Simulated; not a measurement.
## Geometry relaxation of Ta (part 1 of 2)

The run: geometry relaxation of Ta (P-3m1, 8 atoms in the cell). Method and program: DFT PBE, scalar-relativistic, plane waves, PAW, no spin polarisation.

The structure was built on a prototype by a generator; it need not be a known phase. It belongs to a series of runs on one base structure; here: stacking ABACBCAC. Figures and captions count atoms from 1; the log counts them from 0 in places.

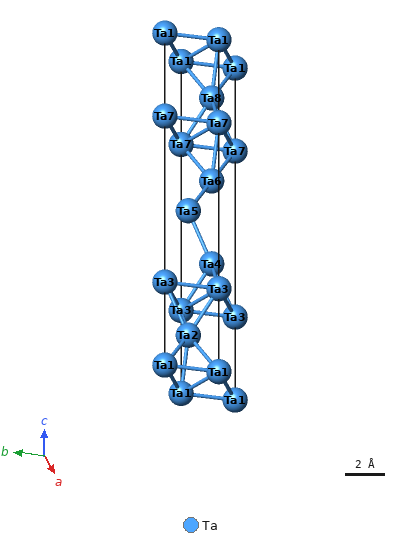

Figure 1. The input geometry (ball-and-stick view of the cell of the calculation, seen at an oblique angle; atoms are numbered from 1 in the order of the input). Near neighbours in the crystal (not all of them lie inside the picture): Ta has 12 Ta at 2.90 to 3.07 Å.

Input file
```yaml
crystal:
  lattice:
    - [2.9002948622, 0.0, 0.0]
    - [-1.4501474311, 2.5117290291, 0.0]
    - [0.0, 0.0, 20.5701195709]
  atoms:
    - { symbol: Ta, position: [0.0, 0.0, 0.0] }
    - { symbol: Ta, position: [0.3333333333, 0.6666666667, 0.125] }
    - { symbol: Ta, position: [0.0, 0.0, 0.25] }
    - { symbol: Ta, position: [0.6666666667, 0.3333333333, 0.375] }
    - { symbol: Ta, position: [0.3333333333, 0.6666666667, 0.5] }
    - { symbol: Ta, position: [0.6666666667, 0.3333333333, 0.625] }
    - { symbol: Ta, position: [0.0, 0.0, 0.75] }
    - { symbol: Ta, position: [0.6666666667, 0.3333333333, 0.875] }
basis:
  ecutwfc: 420
kpoints:
  mp_grid: { grid: [18, 18, 3] }
hamiltonian:
  xc: pbe
scf:
  occupations: { method: gaussian, width: 0.1 }
output:
  forces: true
  stress: true
  eigenvalues: true
  populations: true
relax:
  adjacent_minimum: "off"
  f_tol: 0.01
  max_steps: 45
  cell: { stress_tol: 0.05 }
```

Machine: 1 thread of Intel Xeon @ 2.50GHz (Skylake/Cascade Lake), 189 GiB of memory available, shared host.

Launch command:
```bash
dft run input.yaml --threads 1 --pin off --max-ram 2560MiB --backend cpu --events-out ev --progress --plain --runs-dir out
```

Log
```
Engine: dft, x86_64-unknown-linux-gnu
Pseudopotentials: kind: paw
Pseudopotential: Ta, paw, valence charge 13, recommended cutoff 420 eV (normal), Ta.paw
Functional definition: PBE
  parameter kappa = 0.804
  parameter beta = 0.06672455060314922
  exchange = pbe_x(kappa = kappa, mu = beta*pi^2/3)
  correlation = pbe_c(beta = beta)
Crystal: 8 atoms, lattice volume = 149.848 Å³
Basis set: ecut = 420 eV, 2925 PW (Γ), exchange–correlation on 40×40×288 points (8 copies of the dense FFT grid, shifted against one another)
Bands: 63, of which v1, the nominal top of the filled ones, is band 52 counted from 1 (51 counted from 0)
Symmetry: 12 space group operations
Space group: P-3m1 (ITA 164), of the structure as read, at distance tolerance 5.3e-5 Å
k-points: 101 of 972
Non-local potential: Ta, projectors of the file, l = 0: 3, l = 1: 2, l = 2: 2, l = 3: 1
PAW form: soft (Blöchl's): semilocal exchange-correlation on the pseudo side does not see the compensation charge
PAW one-centre angular grid: Ta, 590 points (default); XC on 64 Gauss nodes
Initial density: superposition of atomic densities (neutral atoms: chi_scale 0, normalization atom), corrected by the library's trained network
Initial wavefunctions: pseudopotential atomic-orbital guess
Functional: x = pbe(κ = 0.804, μ = 0.2195149727645171), c = pbe(β = 0.06672455060314922)
SCF iter   1: F=—  HF=-79455.924460 eV  |F-HF|=—  |Δ(HF+E_count)|=         —  Δρ=4.94e-3  dr2=6.82e-2  ethr=1.77e-3  ⟨swp⟩=6.1  Hψ=25108  notcnv=0
preconditioner: auto → Kerker (q_TF=auto, 2.567 Å⁻¹)  [metal: Δε(μ)=0.002 eV  Ē_g=3.791 eV  σ=0.100 eV  W_gap=0.01  n_scr=34 (ndim 8)  ℏωp=19.2 eV  f_vac=0.000  D(μ)=9.75/eV (n_scr^D=112)]
SCF iter   2: F=—  HF=-79455.919380 eV  |F-HF|=—  |Δ(HF+E_count)|=   5.08e-3  Δρ=2.85e-3  dr2=1.64e-2  ethr=6.56e-5  ⟨swp⟩=1.2  Hψ=7404  notcnv=0
SCF iter   3: F=—  HF=-79455.918332 eV  |F-HF|=—  |Δ(HF+E_count)|=   1.05e-3  Δρ=4.69e-4  dr2=4.40e-4  ethr=1.58e-5  ⟨swp⟩=1.8  Hψ=6628  notcnv=0
SCF iter   4: F=—  HF=-79455.918331 eV  |F-HF|=—  |Δ(HF+E_count)|=   7.00e-7  Δρ=7.99e-5  dr2=9.21e-6  ethr=4.24e-7  ⟨swp⟩=2.0  Hψ=7856  notcnv=0
SCF iter   5: F=—  HF=-79455.918387 eV  |F-HF|=—  |Δ(HF+E_count)|=   5.60e-5  Δρ=1.66e-5  dr2=3.05e-7  ethr=8.86e-9  ⟨swp⟩=2.2  Hψ=7876  notcnv=0
SCF iter   6: F=-79455.918387 eV  HF=-79455.918387 eV  |F-HF|=2.36e-9  |Δ(HF+E_count)|=   3.16e-9  Δρ=2.52e-6  dr2=8.15e-9  ethr=9.62e-11  ⟨swp⟩=9.8  Hψ=23891  notcnv=0
SCF 1 converged in 6 iterations: F = -79455.918387 eV  dr2 = 8.15e-9
  greatest PAW one-centre occupation: 0.999 electrons in one spin orbital (limit 2), on the Ta atom at site 4 (counted from 0), in its partial waves of l = 0
relax step   1: F+E_penalty+E_count = -79455.91838697 eV  Δ(F+E_penalty+E_count) = +0.000e0 eV  max|allowed force component| = 5.910e-2 eV/Å  Δτ_max = 0.0000 Å  P = +0.558 GPa  Ω = 149.848 Å³  (6 SCF iters, dr2 threshold 1.00e-7 eV, accepted)
Crystal: 8 atoms, lattice volume = 150.484 Å³
Basis set: ecut = 420 eV, 2887 PW (Γ), exchange–correlation on 40×40×288 points (8 copies of the dense FFT grid, shifted against one another)
Initial density: handed on by an earlier stage of this run
Initial wavefunctions: those handed on with the density
iter 1 solved again at ethr=2.11e-3 eV; its pass at ethr=3.10e-3 eV (dr2=2.19e0 eV) is discarded
SCF iter   1: F=—  HF=-79455.959780 eV  |F-HF|=—  |Δ(HF+E_count)|=         —  Δρ=7.88e-3  dr2=2.20e0  ethr=2.11e-3  ⟨swp⟩=1.0  Hψ=33203  notcnv=0
preconditioner: auto → Kerker (q_TF=auto, 2.565 Å⁻¹)  [metal: Δε(μ)=0.008 eV  Ē_g=3.754 eV  σ=0.100 eV  W_gap=0.05  n_scr=46 (ndim 8)  ℏωp=19.1 eV  f_vac=0.000  D(μ)=9.58/eV (n_scr^D=110)]
SCF iter   2: F=—  HF=-79455.937137 eV  |F-HF|=—  |Δ(HF+E_count)|=   2.26e-2  Δρ=4.38e-3  dr2=4.79e-1  ethr=2.11e-3  ⟨swp⟩=1.0  Hψ=6363  notcnv=0
SCF iter   3: F=—  HF=-79455.928507 eV  |F-HF|=—  |Δ(HF+E_count)|=   8.63e-3  Δρ=7.05e-4  dr2=7.74e-4  ethr=4.61e-4  ⟨swp⟩=1.0  Hψ=6366  notcnv=0
SCF iter   4: F=—  HF=-79455.928467 eV  |F-HF|=—  |Δ(HF+E_count)|=   3.98e-5  Δρ=9.46e-5  dr2=2.98e-5  ethr=7.45e-7  ⟨swp⟩=2.0  Hψ=8213  notcnv=0
iter 5 did not close the SCF: its close was put off for the readings that it lacked (scf_convergence_deferred on its scf_iter line)
SCF iter   5: F=-79455.928468 eV  HF=-79455.928469 eV  |F-HF|=1.70e-7  |Δ(HF+E_count)|=   1.57e-6  Δρ=1.75e-5  dr2=4.46e-7  ethr=2.87e-8  ⟨swp⟩=1.5  Hψ=6513  notcnv=0
SCF iter   6: F=-79455.928469 eV  HF=-79455.928469 eV  |F-HF|=6.53e-9  |Δ(HF+E_count)|=   6.71e-8  Δρ=2.99e-6  dr2=1.55e-8  ethr=4.29e-10  ⟨swp⟩=6.4  Hψ=26697  notcnv=0
the search or the solves at the SCF's close seem to have found levels that the self-consistency loop had missed (the run counts 7). By its estimate they hold under 1e-12 electrons; where the run keeps them, the occupations were computed again with them
SCF 2 converged in 6 iterations: F = -79455.928469 eV  dr2 = 1.55e-8
relax step   2: F+E_penalty+E_count = -79455.92846859 eV  Δ(F+E_penalty+E_count) = -1.008e-2 eV  max|allowed force component| = 3.070e-1 eV/Å  Δτ_max = 0.0486 Å  P = -0.190 GPa  Ω = 150.484 Å³  energy of the carried Pulay correction = -2.280e-4 eV  (6 SCF iters, dr2 threshold 8.00e-7 eV, accepted)
Crystal: 8 atoms, lattice volume = 150.349 Å³
iter 1 solved again at ethr=9.39e-4 eV; its pass at ethr=3.10e-3 eV (dr2=9.76e-1 eV) is discarded
SCF iter   1: F=—  HF=-79455.955479 eV  |F-HF|=—  |Δ(HF+E_count)|=         —  Δρ=4.64e-3  dr2=9.89e-1  ethr=9.39e-4  ⟨swp⟩=1.1  Hψ=25155  notcnv=0  defer=1
preconditioner: auto → Kerker (q_TF=auto, 2.566 Å⁻¹)  [metal: Δε(μ)=0.001 eV  Ē_g=3.753 eV  σ=0.100 eV  W_gap=0.01  n_scr=46 (ndim 8)  ℏωp=19.2 eV  f_vac=0.000  D(μ)=10.00/eV (n_scr^D=112)]
SCF iter   2: F=—  HF=-79455.946505 eV  |F-HF|=—  |Δ(HF+E_count)|=   8.97e-3  Δρ=2.57e-3  dr2=2.24e-1  ethr=9.39e-4  ⟨swp⟩=1.0  Hψ=6369  notcnv=0
SCF iter   3: F=—  HF=-79455.942941 eV  |F-HF|=—  |Δ(HF+E_count)|=   3.56e-3  Δρ=4.31e-4  dr2=3.96e-4  ethr=2.16e-4  ⟨swp⟩=1.0  Hψ=6373  notcnv=0
SCF iter   4: F=—  HF=-79455.942947 eV  |F-HF|=—  |Δ(HF+E_count)|=   6.59e-6  Δρ=5.87e-5  dr2=8.79e-6  ethr=3.80e-7  ⟨swp⟩=2.0  Hψ=8348  notcnv=0
iter 5 did not close the SCF: its close was put off for the readings that it lacked (scf_convergence_deferred on its scf_iter line)
SCF iter   5: F=-79455.942947 eV  HF=-79455.942948 eV  |F-HF|=3.73e-7  |Δ(HF+E_count)|=   2.29e-7  Δρ=1.34e-5  dr2=5.47e-7  ethr=8.45e-9  ⟨swp⟩=2.6  Hψ=10149  notcnv=0
SCF iter   6: F=-79455.942947 eV  HF=-79455.942947 eV  |F-HF|=6.56e-9  |Δ(HF+E_count)|=   3.33e-8  Δρ=2.60e-6  dr2=1.33e-8  ethr=5.26e-10  ⟨swp⟩=7.8  Hψ=24058  notcnv=0
SCF 3 converged in 6 iterations: F = -79455.942947 eV  dr2 = 1.33e-8
relax step   3: F+E_penalty+E_count = -79455.94294749 eV  Δ(F+E_penalty+E_count) = -1.448e-2 eV  max|allowed force component| = 1.617e-1 eV/Å  Δτ_max = 0.0369 Å  P = -0.111 GPa  Ω = 150.349 Å³  energy of the carried Pulay correction = -1.797e-4 eV  (6 SCF iters, dr2 threshold 8.00e-7 eV, accepted)
Crystal: 8 atoms, lattice volume = 150.070 Å³
iter 1 solved again at ethr=1.69e-5 eV; its pass at ethr=3.10e-3 eV (dr2=1.75e-2 eV) is discarded
SCF iter   1: F=—  HF=-79455.947212 eV  |F-HF|=—  |Δ(HF+E_count)|=         —  Δρ=1.37e-3  dr2=1.73e-2  ethr=1.69e-5  ⟨swp⟩=2.6  Hψ=27644  notcnv=0
preconditioner: auto → Kerker (q_TF=auto, 2.567 Å⁻¹)  [metal: Δε(μ)=0.006 eV  Ē_g=3.764 eV  σ=0.100 eV  W_gap=0.03  n_scr=46 (ndim 8)  ℏωp=19.2 eV  f_vac=0.000  D(μ)=9.77/eV (n_scr^D=112)]
SCF iter   2: F=—  HF=-79455.946324 eV  |F-HF|=—  |Δ(HF+E_count)|=   8.88e-4  Δρ=7.74e-4  dr2=4.98e-3  ethr=1.67e-5  ⟨swp⟩=1.0  Hψ=6363  notcnv=0
SCF iter   3: F=—  HF=-79455.945851 eV  |F-HF|=—  |Δ(HF+E_count)|=   4.74e-4  Δρ=1.05e-4  dr2=3.65e-5  ethr=4.79e-6  ⟨swp⟩=1.0  Hψ=6371  notcnv=0
SCF iter   4: F=—  HF=-79455.945868 eV  |F-HF|=—  |Δ(HF+E_count)|=   1.77e-5  Δρ=2.20e-5  dr2=9.67e-7  ethr=3.51e-8  ⟨swp⟩=2.0  Hψ=8354  notcnv=0
iter 5 did not close the SCF: its close was put off for the readings that it lacked (scf_convergence_deferred on its scf_iter line)
SCF iter   5: F=-79455.945868 eV  HF=-79455.945868 eV  |F-HF|=2.95e-8  |Δ(HF+E_count)|=   1.61e-7  Δρ=5.41e-6  dr2=5.76e-8  ethr=9.30e-10  ⟨swp⟩=2.0  Hψ=8464  notcnv=0
SCF iter   6: F=-79455.945868 eV  HF=-79455.945868 eV  |F-HF|=4.00e-9  |Δ(HF+E_count)|=   8.21e-9  Δρ=1.20e-6  dr2=5.37e-9  ethr=5.54e-11  ⟨swp⟩=4.2  Hψ=19832  notcnv=0
SCF 4 converged in 6 iterations: F = -79455.945868 eV  dr2 = 5.37e-9
relax step   4: F+E_penalty+E_count = -79455.94586808 eV  Δ(F+E_penalty+E_count) = -2.921e-3 eV  max|allowed force component| = 6.191e-2 eV/Å  Δτ_max = 0.0117 Å  P = +0.240 GPa  Ω = 150.070 Å³  energy of the carried Pulay correction = -7.957e-5 eV  (6 SCF iters, dr2 threshold 8.00e-7 eV, accepted)
Crystal: 8 atoms, lattice volume = 150.315 Å³
iter 1 solved again at ethr=2.55e-6 eV; its pass at ethr=3.10e-3 eV (dr2=2.65e-3 eV) is discarded
SCF iter   1: F=—  HF=-79455.946222 eV  |F-HF|=—  |Δ(HF+E_count)|=         —  Δρ=3.60e-4  dr2=2.59e-3  ethr=2.55e-6  ⟨swp⟩=1.4  Hψ=22565  notcnv=0
preconditioner: auto → Kerker (q_TF=auto, 2.566 Å⁻¹)  [metal: Δε(μ)=0.001 eV  Ē_g=3.759 eV  σ=0.100 eV  W_gap=0.00  n_scr=46 (ndim 8)  ℏωp=19.2 eV  f_vac=0.000  D(μ)=9.77/eV (n_scr^D=112)]
SCF iter   2: F=—  HF=-79455.946165 eV  |F-HF|=—  |Δ(HF+E_count)|=   5.73e-5  Δρ=2.02e-4  dr2=6.70e-4  ethr=2.49e-6  ⟨swp⟩=1.0  Hψ=6363  notcnv=0
SCF iter   3: F=—  HF=-79455.946132 eV  |F-HF|=—  |Δ(HF+E_count)|=   3.30e-5  Δρ=2.95e-5  dr2=2.76e-6  ethr=6.44e-7  ⟨swp⟩=1.0  Hψ=6368  notcnv=0
SCF iter   4: F=—  HF=-79455.946151 eV  |F-HF|=—  |Δ(HF+E_count)|=   1.94e-5  Δρ=7.10e-6  dr2=7.82e-8  ethr=2.66e-9  ⟨swp⟩=2.0  Hψ=8605  notcnv=0
iter 5 did not close the SCF: its close was put off for the readings that it lacked (scf_convergence_deferred on its scf_iter line)
SCF iter   5: F=-79455.946151 eV  HF=-79455.946151 eV  |F-HF|=2.21e-9  |Δ(HF+E_count)|=   1.35e-8  Δρ=2.14e-6  dr2=6.58e-9  ethr=7.52e-11  ⟨swp⟩=2.1  Hψ=9561  notcnv=0
SCF iter   6: F=-79455.946151 eV  HF=-79455.946151 eV  |F-HF|=4.37e-11  |Δ(HF+E_count)|=   1.15e-9  Δρ=3.46e-7  dr2=1.68e-10  ethr=6.32e-12  ⟨swp⟩=3.3  Hψ=19270  notcnv=0
SCF 5 converged in 6 iterations: F = -79455.946151 eV  dr2 = 1.68e-10
relax step   5: F+E_penalty+E_count = -79455.94615136 eV  Δ(F+E_penalty+E_count) = -2.833e-4 eV  max|allowed force component| = 9.890e-3 eV/Å  Δτ_max = 0.0043 Å  P = -0.075 GPa  Ω = 150.315 Å³  energy of the carried Pulay correction = -1.674e-4 eV  (6 SCF iters, dr2 threshold 2.40e-7 eV, accepted)
Crystal: 8 atoms, lattice volume = 150.256 Å³
iter 1 solved again at ethr=1.39e-7 eV; its pass at ethr=3.10e-3 eV (dr2=1.45e-4 eV) is discarded
SCF iter   1: F=—  HF=-79455.946164 eV  |F-HF|=—  |Δ(HF+E_count)|=         —  Δρ=8.43e-5  dr2=1.44e-4  ethr=1.39e-7  ⟨swp⟩=1.2  Hψ=22478  notcnv=0
preconditioner: auto → Kerker (q_TF=auto, 2.566 Å⁻¹)  [metal: Δε(μ)=0.005 eV  Ē_g=3.760 eV  σ=0.100 eV  W_gap=0.03  n_scr=46 (ndim 8)  ℏωp=19.2 eV  f_vac=0.000  D(μ)=9.77/eV (n_scr^D=112)]
SCF iter   2: F=—  HF=-79455.946158 eV  |F-HF|=—  |Δ(HF+E_count)|=   5.80e-6  Δρ=4.65e-5  dr2=3.69e-5  ethr=1.39e-7  ⟨swp⟩=1.0  Hψ=6363  notcnv=0
SCF iter   3: F=—  HF=-79455.946192 eV  |F-HF|=—  |Δ(HF+E_count)|=   3.38e-5  Δρ=7.13e-6  dr2=1.47e-7  ethr=3.55e-8  ⟨swp⟩=1.0  Hψ=6363  notcnv=0
SCF iter   4: F=—  HF=-79455.946198 eV  |F-HF|=—  |Δ(HF+E_count)|=   5.86e-6  Δρ=1.60e-6  dr2=3.85e-9  ethr=1.41e-10  ⟨swp⟩=2.0  Hψ=8384  notcnv=0
iter 5 did not close the SCF: its close was put off for the readings that it lacked (scf_convergence_deferred on its scf_iter line)
SCF iter   5: F=-79455.946198 eV  HF=-79455.946198 eV  |F-HF|=1.75e-10  |Δ(HF+E_count)|=  6.55e-10  Δρ=4.91e-7  dr2=3.57e-10  ethr=3.71e-12  ⟨swp⟩=2.7  Hψ=10589  notcnv=0
SCF iter   6: F=-79455.946198 eV  HF=-79455.946198 eV  |F-HF|=0.00e0  |Δ(HF+E_count)|=  1.02e-10  Δρ=7.89e-8  dr2=8.49e-12  ethr=1.00e-12  ⟨swp⟩=2.3  Hψ=15819  notcnv=0
SCF 6 converged in 6 iterations: F = -79455.946198 eV  dr2 = 8.49e-12
relax step   6: F+E_penalty+E_count = -79455.94619800 eV  Δ(F+E_penalty+E_count) = -4.664e-5 eV  max|allowed force component| = 1.843e-3 eV/Å  Δτ_max = 0.0007 Å  P = +0.000 GPa  Ω = 150.256 Å³  energy of the carried Pulay correction = -1.462e-4 eV  (6 SCF iters, dr2 threshold 1.56e-8 eV, accepted)
Initial wavefunctions: pseudopotential atomic-orbital guess (no wavefunctions were taken with the density)
iter 1 solved again at ethr=3.71e-8 eV; its pass at ethr=3.10e-3 eV (dr2=3.86e-5 eV) is discarded
SCF iter   1: F=—  HF=-79455.946435 eV  |F-HF|=—  |Δ(HF+E_count)|=         —  Δρ=1.06e-4  dr2=5.25e-7  ethr=3.71e-8  ⟨swp⟩=3.9  Hψ=43845  notcnv=0
SCF iter   2: F=—  HF=-79455.946495 eV  |F-HF|=—  |Δ(HF+E_count)|=   6.02e-5  Δρ=5.43e-5  dr2=1.39e-7  ethr=5.05e-10  ⟨swp⟩=2.0  Hψ=7231  notcnv=0
SCF iter   3: F=—  HF=-79455.946502 eV  |F-HF|=—  |Δ(HF+E_count)|=   7.31e-6  Δρ=1.28e-6  dr2=1.74e-9  ethr=1.34e-10  ⟨swp⟩=2.5  Hψ=10995  notcnv=0
SCF iter   4: F=—  HF=-79455.946502 eV  |F-HF|=—  |Δ(HF+E_count)|=   1.44e-9  Δρ=3.67e-7  dr2=1.82e-10  ethr=1.68e-12  ⟨swp⟩=1.0  Hψ=6369  notcnv=0
iter 5 did not close the SCF: its close was put off for the readings that it lacked (scf_convergence_deferred on its scf_iter line)
SCF iter   5: F=-79455.946502 eV  HF=-79455.946502 eV  |F-HF|=1.46e-11  |Δ(HF+E_count)|=  7.28e-11  Δρ=3.47e-8  dr2=1.24e-12  ethr=1.00e-12  ⟨swp⟩=1.0  Hψ=6363  notcnv=0
SCF iter   6: F=-79455.946502 eV  HF=-79455.946502 eV  |F-HF|=1.46e-11  |Δ(HF+E_count)|=  1.46e-11  Δρ=5.15e-9  dr2=8.72e-14  ethr=1.00e-12  ⟨swp⟩=3.1  Hψ=16238  notcnv=0
SCF 7 converged in 6 iterations: F = -79455.946502 eV  dr2 = 8.72e-14
relax step   7: F+E_penalty+E_count = -79455.94650229 eV  Δ(F+E_penalty+E_count) = -3.043e-4 eV  max|allowed force component| = 1.852e-3 eV/Å  Δτ_max = 0.0000 Å  P = +0.003 GPa  Ω = 150.256 Å³  stress off target by 7.78e-3 GPa  SCF on the basis re-selected at this cell (its energy is not comparable with the rows above)  (6 SCF iters)
```

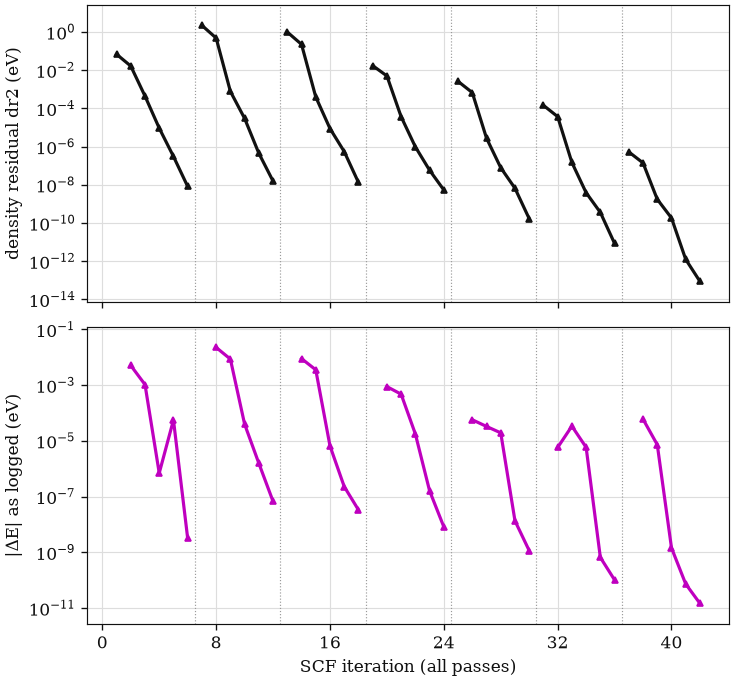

Figure 2. Convergence of the self-consistent field: density residual dr2 and size of the energy change against the SCF iteration. The dotted lines part the SCF passes of the relaxation: geometry steps, rejected trials and re-solves on a re-selected basis. The 7 passes take 6 iterations each, 42 in all.

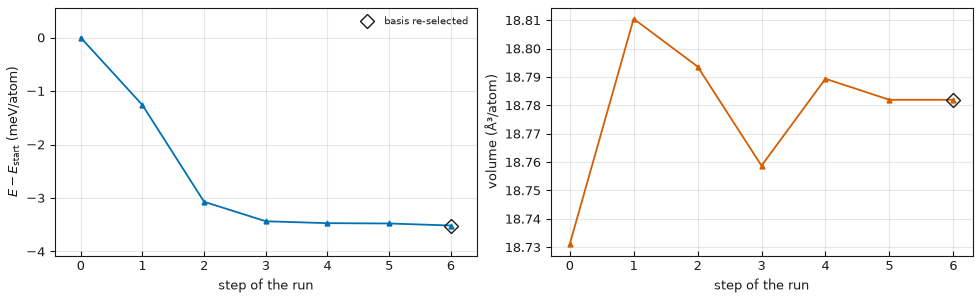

Figure 3. Progress of the relaxation, step by step (the first geometry is step 0 here and step 1 in the log).

The PBE cell relaxation behind this (8 atoms in its input) took 12 min of wall time on one thread of Intel Xeon at 2.5 GHz (Skylake/Cascade Lake). The machine was shared, and the program was a development build.
